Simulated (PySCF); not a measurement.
```xyz
16

Si    2.1906   -0.4418    0.1998
C     0.3836    0.0453    0.4905
C    -0.6100   -0.9814   -0.0614
C    -1.9657   -0.2827   -0.1697
O    -1.7703    1.0338   -0.6293
Si   -0.2889    1.6464   -0.3069
H     2.4417   -0.5950   -1.2350
H     2.4658   -1.7219    0.8642
H     3.0614    0.5930    0.7591
H     0.2230    0.1285    1.5710
H    -0.2999   -1.2913   -1.0620
H    -0.6838   -1.8727    0.5636
H    -2.4535   -0.2398    0.8116
H    -2.6368   -0.7867   -0.8709
H    -0.3988    2.7561    0.6354
H     0.3338    2.0192   -1.5714
```

Geometry: GFN2-xTB.

These are results of PBE0/pcSseg-1, SCF density, gas phase, non-relativistic in PySCF 2.14.0, not measurements.

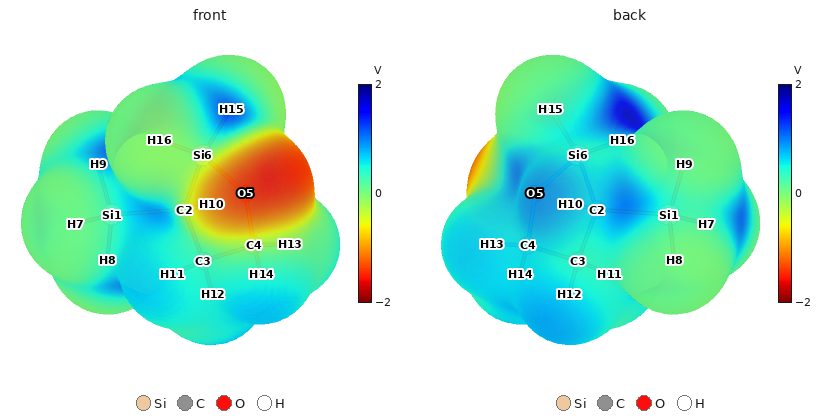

C3H10OSi2. The electrostatic potential painted on the density surface at 0.002 e/bohr³, seen from the front and from behind; red is negative and blue positive.

**Which sites attract a positive test charge, and which a negative one?**

A positive charge is drawn to the negative regions and a negative charge to the positive ones. The most negative region (about −1.5 V, or −35 kcal/mol for a unit charge) lies over O5, the most positive (about +1.6 V, or +37 kcal/mol for a unit charge) over Si6. O5 is a likely acceptor of a hydrogen bond.

Time and hardware: the PBE0/pcSseg-1 NMR shielding run behind this (16 atoms in its input) took 47 s of wall time on one thread of Arm Neoverse N1, with a peak memory of 0.76 GiB. The host was shared, so the time is rough.
